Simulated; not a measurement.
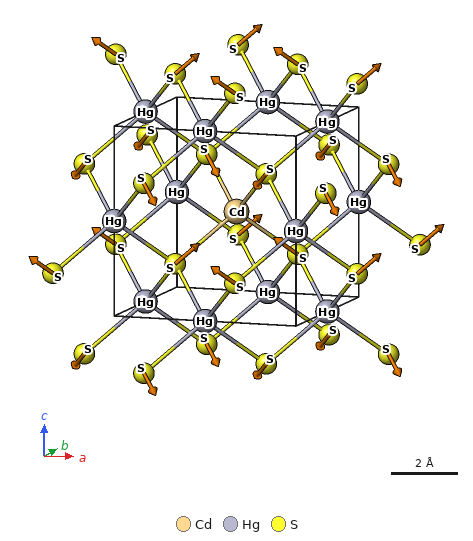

A relaxation of a crystal of CdHg3S4 (a generated structure, set up in P-43m) (coarse preliminary run). The starting structure is drawn; orange arrows show the displacements (the part carried along by the change of the cell is left out), magnified 50 times.

The picture is a ball-and-stick view of the cell of the calculation, seen slightly off an axis.

Computed with DFT PBE, scalar-relativistic, plane waves, PAW. Settings: plane-wave cutoff 420 eV; k-point mesh 4 × 4 × 4; occupations gaussian; smearing width 0.1 eV; no spin polarisation; cell and atoms relaxed; force threshold 0.04 eV/Å; at most 70 steps.

### Which element moves most?

Sulfur: up to 0.020 Å, against 0.000 Å for mercury.

### What did the optimiser do to the structure, and how much energy did it gain?

After 1 accepted move (2 points after the start) the energy has fallen by 21.0 meV per atom. Largest force component: 0.095 eV/Å at the start, 0.014 eV/Å at the end. The pressure goes from 4.04 to −0.21 GPa. At 1 point the geometry stayed and the basis and grid were re-selected for the new cell (energy shift of 0.3 meV per atom at most each time). The largest moves relative to the cell, 0.020 Å, are those of S atoms. Hg and Cd stay in place. The drawn cell changes as follows: a = b = c 5.844 → 5.984 Å (+2.4 %); the volume changes by +7.4 %. Some distances before and after: Hg–S 2.530 → 2.598 Å, Cd–S 2.530 → 2.571 Å. The space group stays P-43m (No. 215). The run took 74 s on 1 thread of Intel(R) Xeon(R) Processor @ 2.50GHz (Skylake/Cascade Lake) (shared host), peak memory 0.48 GiB.
